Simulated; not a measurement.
# Geometry relaxation, with input and output: BH5SO

- system: BH5SO
- method: RHF/def2-SVP

The input holds or restrains some coordinates. It belongs to a series of runs on one base structure; here: pulled along the bonds that form and break, towards end B. Figures and captions count atoms from 1; the log counts them from 0 in places.

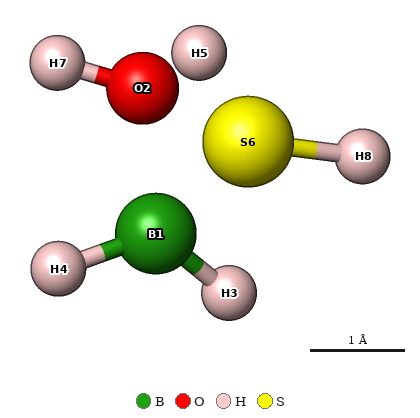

Fig. 1: The structure as given in the input (ball-and-stick view, seen at a tilt; atoms are numbered from 1 in the order of the input).

**Input**
```yaml
crystal:
  periodic: [false, false, false]
  atoms:
    - { symbol: B, position_ang: [-0.6322, -0.3057, -0.4552] }
    - { symbol: O, position_ang: [0.7939, 0.626, -0.8434] }
    - { symbol: H, position_ang: [-0.4654, -1.4088, -0.7804] }
    - { symbol: H, position_ang: [-1.591, 0.3167, -0.6724] }
    - { symbol: H, position_ang: [0.934, 0.6073, 0.4219] }
    - { symbol: S, position_ang: [-0.1218, -0.1105, 1.6799] }
    - { symbol: H, position_ang: [0.4934, 1.5071, -1.0757] }
    - { symbol: H, position_ang: [0.5892, -1.232, 1.7253] }
basis:
  gaussian: { orbitals: def2-SVP }
hamiltonian:
  xc: hf
relax:
  f_tol: 0.15
  max_steps: 25
  restrain:
    - { distance: [0, 5], at: 1.89, k: 30.0 }
    - { distance: [4, 1], at: 0.97, k: 30.0 }
    - { distance: [0, 1], at: 2.8, k: 30.0 }
    - { distance: [4, 5], at: 2.66, k: 30.0 }
```

Hardware: 1 thread of an x86-64 CPU, shared host.

Launched with:
```bash
dft run input.yaml --threads 1 --pin off --max-ram 2048MiB --backend cpu --events-out ev --progress --plain --runs-dir out
```

**What the program printed**
```
The last accepted step is kept in [file] (removed where the run ends without a failure and the disk answers)
Engine: dft, x86_64-unknown-linux-gnu
Functional definition: HF
  exchange = exact_x
  correlation = 0
757 factors; integrals over basis functions are off by at most 3.5e-4 eV
mean field evaluation 1: about -13596.5486 eV, gradient 2.8e1 eV
mean field evaluation 2: about -13596.6306 eV, gradient 2.8e1 eV
mean field evaluation 4: about -13598.5417 eV, gradient 3.1e0 eV
mean field evaluation 8: about -13598.5803 eV, gradient 1.6e-4 eV
mean field -13598.58028818 eV, -499.7386081417 hartree, gradient 1.1e-5 eV, S^2 0.000000; 0 other end points of the search recorded, 0 dependent functions left out
the calculation of the forces begins
reference -13598.58028818 eV, -499.7386081417 hartree; 17, 17 occupied and 54, 54 virtual orbitals, 757 factors
relax step   1: F+E_penalty+E_count = -13598.58028818 eV  Δ(F+E_penalty+E_count) = +0.000e0 eV  max|allowed force component| = 3.093e0 eV/Å  E_restraint = 30.77661106 eV  max|allowed force component, restraints' pulls added| = 2.985e1 eV/Å  Δτ_max = 0.0000 Å  (34 SCF iters, accepted)
  distance B 0 - S 5 = 2.2039 Å
  distance H 4 - O 1 = 1.2732 Å
  distance B 0 - O 1 = 1.7471 Å
  distance H 4 - S 5 = 1.7923 Å
these checks for a lower state are left out or cut short: starts, cluster_reference, orbital_swaps, neighbouring_geometries, increment
757 factors; integrals over basis functions are off by at most 7.4e-4 eV
mean field evaluation 16: about -13599.0124 eV, gradient 5.2e-4 eV
mean field -13599.01239017 eV, -499.7544875972 hartree, gradient 3.0e-5 eV, S^2 0.000000; 0 other end points of the search recorded, 0 dependent functions left out
[... from here on the field's lines of each further geometry are left out, up to the last ...]
relax step   2: F+E_penalty+E_count = -13599.01239017 eV  Δ(F+E_penalty+E_count) = -4.321e-1 eV  max|allowed force component| = 4.868e0 eV/Å  E_restraint = 13.95250084 eV  max|allowed force component, restraints' pulls added| = 2.044e1 eV/Å  Δτ_max = 0.1949 Å  (37 SCF iters, accepted)
relax step   3: F+E_penalty+E_count = -13599.70020175 eV  Δ(F+E_penalty+E_count) = -6.878e-1 eV  max|allowed force component| = 2.143e0 eV/Å  E_restraint = 4.15768385 eV  max|allowed force component, restraints' pulls added| = 9.660e0 eV/Å  Δτ_max = 0.1950 Å  (32 SCF iters, accepted)
relax step   4: F+E_penalty+E_count = -13599.90934054 eV  Δ(F+E_penalty+E_count) = -2.091e-1 eV  max|allowed force component| = 1.177e0 eV/Å  E_restraint = 0.12582117 eV  max|allowed force component, restraints' pulls added| = 1.900e0 eV/Å  Δτ_max = 0.1921 Å  (32 SCF iters, accepted)
relax step   5: F+E_penalty+E_count = -13599.99212364 eV  Δ(F+E_penalty+E_count) = -8.278e-2 eV  max|allowed force component| = 1.084e0 eV/Å  E_restraint = 0.02352468 eV  max|allowed force component, restraints' pulls added| = 1.324e0 eV/Å  Δτ_max = 0.1979 Å  (32 SCF iters, accepted)
relax step   6: F+E_penalty+E_count = -13599.96551190 eV  Δ(F+E_penalty+E_count) = +2.661e-2 eV  max|allowed force component| = 2.785e0 eV/Å  E_restraint = 0.01960853 eV  max|allowed force component, restraints' pulls added| = 2.821e0 eV/Å  Δτ_max = 0.1949 Å  (32 SCF iters, rejected (line search))
relax step   7: F+E_penalty+E_count = -13600.09339560 eV  Δ(F+E_penalty+E_count) = -1.013e-1 eV  max|allowed force component| = 8.920e-1 eV/Å  E_restraint = 0.02005772 eV  max|allowed force component, restraints' pulls added| = 4.428e-1 eV/Å  Δτ_max = 0.0974 Å  (32 SCF iters, accepted)
relax step   8: F+E_penalty+E_count = -13600.11141454 eV  Δ(F+E_penalty+E_count) = -1.802e-2 eV  max|allowed force component| = 8.839e-1 eV/Å  E_restraint = 0.02020909 eV  max|allowed force component, restraints' pulls added| = 2.843e-1 eV/Å  Δτ_max = 0.1000 Å  (32 SCF iters, accepted)
relax step   9: F+E_penalty+E_count = -13600.12503958 eV  Δ(F+E_penalty+E_count) = -1.363e-2 eV  max|allowed force component| = 8.916e-1 eV/Å  E_restraint = 0.01919639 eV  max|allowed force component, restraints' pulls added| = 9.523e-2 eV/Å  Δτ_max = 0.1500 Å  (32 SCF iters, accepted)
relax step  10: F+E_penalty+E_count = -13600.10273312 eV  Δ(F+E_penalty+E_count) = +2.231e-2 eV  max|allowed force component| = 1.422e0 eV/Å  E_restraint = 0.01861148 eV  max|allowed force component, restraints' pulls added| = 1.420e0 eV/Å  Δτ_max = 0.1715 Å  (31 SCF iters, rejected (line search))
the calculation of the forces begins
reference -13600.12623516 eV, -499.7954206455 hartree; 17, 17 occupied and 54, 54 virtual orbitals, 757 factors
relax step  11: F+E_penalty+E_count = -13600.12623516 eV  Δ(F+E_penalty+E_count) = -1.196e-3 eV  max|allowed force component| = 8.891e-1 eV/Å  E_restraint = 0.01939833 eV  max|allowed force component, restraints' pulls added| = 5.616e-2 eV/Å  Δτ_max = 0.0424 Å  (32 SCF iters, accepted)
  distance B 0 - S 5 = 1.8574 Å
  distance H 4 - O 1 = 0.9553 Å
  distance B 0 - O 1 = 2.7996 Å
  distance H 4 - S 5 = 2.6642 Å
757 factors; integrals over basis functions are off by at most 1.1e-3 eV
mean field evaluation 96: about -13600.1262 eV, gradient 2.2e-5 eV
```

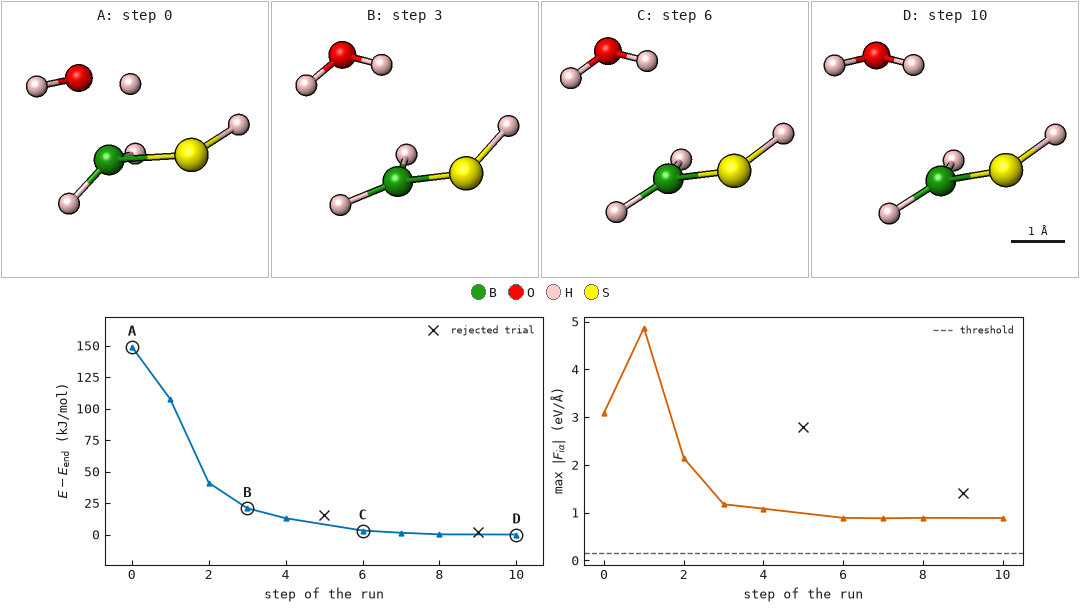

Fig. 2: Frames of the restrained relaxation (ball-and-stick view, seen at a tilt) above the curves, on which the letters mark them (the first geometry is step 0 here and step 1 in the log).

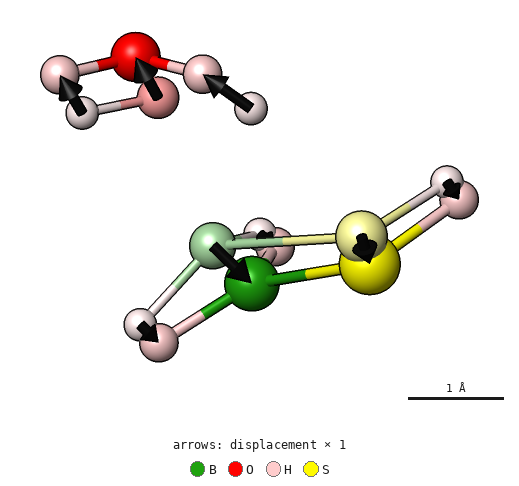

Fig. 3: Start (faint) and end (solid) with the displacements as black arrows, at true length (ball-and-stick view, seen at a tilt). The two geometries are laid on each other by the best rigid fit. The largest move after the best rigid fit is that of H5, 0.63 Å. By element the largest moves are H 0.63 Å, B 0.58 Å, O 0.54 Å, S 0.37 Å. Among the contacts that change: B1–S6 2.204 → 1.857 Å, O2–H5 1.273 → 0.955 Å, B1–H3 1.162 → 1.190 Å, O2–H7 0.959 → 0.945 Å. New bonds form: O2–H5 (1.27 → 0.96 Å). Among the angles that change: H3–B1–S6 108.8° → 120.4°, H4–B1–S6 108.9° → 115.7°, B1–S6–H8 94.7° → 99.3°. After 10 geometry steps the energy has fallen by 149.2 kJ/mol. The largest force component goes from 3.1 to 0.89 eV/Å. The line search rejected the trial steps at points 5, 9 (counted from 0) and went back. (Atoms are counted from 1 in the order of the input.)

```
mean field -13600.12623516 eV, -499.7954206455 hartree, gradient 4.7e-5 eV, S^2 0.000000; 1 other end points of the search recorded, 0 dependent functions left out
the calculation of the forces begins
reference -13600.12623516 eV, -499.7954206455 hartree; 17, 17 occupied and 54, 54 virtual orbitals, 757 factors
Total energy: -13600.12623516 eV, -499.7954206455 hartree
Atom 0 at    -0.942050    -0.623347    -0.089677 Å, force     0.268533     0.150371     0.889062 eV/Å
Atom 1 at     1.185301     0.974946    -0.959983 Å, force    -0.011773    -0.052270     0.500143 eV/Å
Atom 2 at    -0.580009    -1.587704    -0.685820 Å, force     0.003660     0.002597     0.000868 eV/Å
Atom 3 at    -1.733812     0.159886    -0.518295 Å, force     0.023176    -0.007644     0.015619 eV/Å
Atom 4 at     1.192228     0.986219    -0.004742 Å, force     0.087686     0.053665    -0.529384 eV/Å
Atom 5 at    -0.401306    -0.344191     1.665249 Å, force    -0.350316    -0.207035    -0.835635 eV/Å
Atom 6 at     0.866440     1.826822    -1.215454 Å, force    -0.015695     0.054335    -0.036676 eV/Å
Atom 7 at     0.413309    -1.392531     1.808722 Å, force    -0.005271     0.005981    -0.003997 eV/Å
Dipole moment:     0.001471     0.152472     0.081107 e Å
```

**Trajectory as extended XYZ (Å, eV, eV/Å), 11 frames, from step=1 to step=11**
```
8
Properties=species:S:1:pos:R:3:forces:R:3 step=1 energy=-13598.58029
B    -0.6322   -0.3057   -0.4552    2.3445   1.2430   1.1595
O     0.7939    0.6260   -0.8434   -1.5235  -0.3554   3.0934
H    -0.4654   -1.4088   -0.7804    0.1134  -0.7360  -0.2305
H    -1.5910    0.3167   -0.6724   -0.6387   0.5108  -0.1673
H     0.9340    0.6073    0.4219   -0.7879  -0.1284  -2.5440
S    -0.1218   -0.1105    1.6799    0.0351   0.1816  -1.5256
H     0.4934    1.5071   -1.0757    0.3740  -0.5060   0.0677
H     0.5892   -1.2320    1.7253    0.0829  -0.2096   0.1469
8
Properties=species:S:1:pos:R:3:forces:R:3 step=2 energy=-13599.01239
B    -0.7335   -0.3817   -0.3319    1.3938   0.4214   2.4114
O     0.9312    0.7074   -0.8414   -0.5537  -0.7489   4.5704
H    -0.4678   -1.4227   -0.7828    0.1130  -0.5581  -0.2624
H    -1.6039    0.3207   -0.6737   -0.3714   0.4564  -0.1455
H     1.0274    0.6775    0.2658   -0.2675   0.6865  -4.8677
S    -0.2404   -0.1856    1.7149   -0.5920  -0.3900  -2.0740
H     0.4975    1.5187   -1.0784    0.3646   0.1515   0.2415
H     0.5895   -1.2342    1.7274   -0.0867  -0.0188   0.1263
8
Properties=species:S:1:pos:R:3:forces:R:3 step=3 energy=-13599.70020
B    -0.8517   -0.4688   -0.2036    0.9833   0.2445   1.8884
O     1.0650    0.7833   -0.8337   -0.6252   0.3801  -0.1143
H    -0.4652   -1.4270   -0.7862   -0.1410  -0.1730   0.1290
H    -1.6047    0.3264   -0.6752   -0.1486  -0.0227   0.2668
H     1.1051    0.7440    0.1210    0.1207   0.5125  -0.5403
S    -0.3366   -0.2493    1.7223   -0.5764  -0.6589  -2.1433
H     0.5013    1.5244   -1.0731    0.7325  -0.4935   0.4276
H     0.5869   -1.2328    1.7284   -0.3453   0.2110   0.0862
8
Properties=species:S:1:pos:R:3:forces:R:3 step=4 energy=-13599.90934
B    -0.9563   -0.5519   -0.0930    1.0567   0.4024   0.2365
O     1.2070    0.8954   -0.8980   -0.4520   0.4232  -0.4029
H    -0.4807   -1.4322   -0.7632   -0.3580  -0.0010   0.4334
H    -1.6115    0.3089   -0.6400   -0.2150  -0.4286   0.6111
H     1.2123    0.8142    0.0408    0.1289   0.1455   0.2017
S    -0.4506   -0.3344    1.7040   -0.1600  -0.4078  -1.1772
H     0.5136    1.5271   -1.0805    0.5443  -0.2831   0.0791
H     0.5662   -1.2270    1.7299   -0.5449   0.1495   0.0183
8
Properties=species:S:1:pos:R:3:forces:R:3 step=5 energy=-13599.99212
B    -0.8706   -0.5301   -0.1168   -1.0837  -0.3871   0.5905
O     1.3190    1.0139   -0.9318   -0.5249  -0.0179   0.6045
H    -0.5584   -1.5249   -0.7248    0.2385   0.4921   0.1879
H    -1.7549    0.2048   -0.5519    0.8572  -0.1973   0.2574
H     1.2606    0.8871    0.0151    0.2614   0.2112  -0.5920
S    -0.4446   -0.3206    1.6750    0.2564  -0.3864  -1.0672
H     0.5867    1.5878   -1.1265    0.3248  -0.0035  -0.0603
H     0.4622   -1.3179    1.7618   -0.3297   0.2889   0.0792
8
Properties=species:S:1:pos:R:3:forces:R:3 step=6 energy=-13599.96551 accepted=F
B    -0.9462   -0.6070   -0.0967    0.1628   0.3572   0.5216
O     1.2441    0.9168   -0.9473   -1.6246   2.7850   1.6710
H    -0.5652   -1.5590   -0.7197   -0.1088   0.1392   0.2310
H    -1.7525    0.1805   -0.5463    0.3252  -0.2886   0.2394
H     1.2747    1.0096    0.0336    0.2223  -0.5105  -1.9350
S    -0.3941   -0.3072    1.6542   -0.2063  -0.6434  -0.8636
H     0.7103    1.7347   -1.1605    1.4531  -2.1793   0.1334
H     0.4291   -1.3684    1.7828   -0.2239   0.3403   0.0021
8
Properties=species:S:1:pos:R:3:forces:R:3 step=7 energy=-13600.09340
B    -0.9073   -0.5757   -0.1152   -0.1607   0.0391   0.8519
O     1.2652    0.9816   -0.9472   -0.3699   0.1801   0.6113
H    -0.5654   -1.5481   -0.7150    0.0898   0.1027   0.0432
H    -1.7195    0.2016   -0.5487    0.2946  -0.0859   0.0838
H     1.2728    0.9286    0.0090    0.1504   0.0811  -0.6513
S    -0.4151   -0.3139    1.6550   -0.1326  -0.3239  -0.8920
H     0.6368    1.6714   -1.1303    0.2776  -0.1311  -0.0461
H     0.4326   -1.3454    1.7924   -0.1492   0.1379  -0.0006
8
Properties=species:S:1:pos:R:3:forces:R:3 step=8 energy=-13600.11141
B    -0.9155   -0.5915   -0.1050   -0.0027   0.0737   0.8815
O     1.2445    0.9768   -0.9507   -0.2879   0.1887   0.5453
H    -0.5742   -1.5643   -0.7012    0.0736   0.0576   0.0118
H    -1.7089    0.1960   -0.5393    0.1618  -0.0460   0.0478
H     1.2337    0.9485    0.0058    0.1373   0.0760  -0.6128
S    -0.4147   -0.3313    1.6632   -0.1923  -0.2530  -0.8839
H     0.7077    1.7298   -1.1697    0.2078  -0.1667  -0.0009
H     0.4274   -1.3639    1.7970   -0.0975   0.0696   0.0112
8
Properties=species:S:1:pos:R:3:forces:R:3 step=9 energy=-13600.12504
B    -0.9444   -0.6178   -0.0913    0.3256   0.1474   0.8916
O     1.1969    0.9674   -0.9491   -0.0674   0.0878   0.4418
H    -0.5745   -1.5789   -0.6881   -0.0154  -0.0038   0.0076
H    -1.7383    0.1608   -0.5216    0.0037   0.0171   0.0067
H     1.2134    0.9907    0.0058    0.0691   0.0457  -0.5385
S    -0.3984   -0.3364    1.6619   -0.3945  -0.2118  -0.8448
H     0.8327    1.8015   -1.2115    0.0518  -0.0688   0.0116
H     0.4128   -1.3872    1.7939    0.0271  -0.0135   0.0239
8
Properties=species:S:1:pos:R:3:forces:R:3 step=10 energy=-13600.10273 accepted=F
B    -0.9611   -0.6429   -0.0783    0.3712   0.1816   0.8821
O     1.1463    0.9722   -0.9654   -0.2399   1.4220   0.0512
H    -0.5836   -1.6015   -0.6746   -0.0241  -0.0098   0.0025
H    -1.7572    0.1324   -0.5064   -0.0418   0.0057   0.0116
H     1.1639    0.9997   -0.0107    0.0754   0.0351  -0.5033
S    -0.4016   -0.3528    1.6701   -0.4121  -0.1828  -0.8495
H     0.9770    1.8900   -1.2384    0.2327  -1.4149   0.3913
H     0.4164   -1.3971    1.8037    0.0386  -0.0370   0.0142
8
Properties=species:S:1:pos:R:3:forces:R:3 step=11 energy=-13600.12623
B    -0.9421   -0.6233   -0.0897    0.2685   0.1504   0.8891
O     1.1853    0.9749   -0.9600   -0.0118  -0.0523   0.5001
H    -0.5800   -1.5877   -0.6858    0.0037   0.0026   0.0009
H    -1.7338    0.1599   -0.5183    0.0232  -0.0076   0.0156
H     1.1922    0.9862   -0.0047    0.0877   0.0537  -0.5294
S    -0.4013   -0.3442    1.6652   -0.3503  -0.2070  -0.8356
H     0.8664    1.8268   -1.2155   -0.0157   0.0543  -0.0367
H     0.4133   -1.3925    1.8087   -0.0053   0.0060  -0.0040
```

**Summary**

| quantity | value |
| --- | --- |
| outcome | converged under the restraints of the input |
| total energy | −13600.1262 eV |
| mean-field energy | −13600.1262 eV |
| largest force (length of the vector) at the end, held atoms and coordinates included | 0.941 eV/Å |
| wall time | 39 s |
| peak memory | 0.24 GiB |
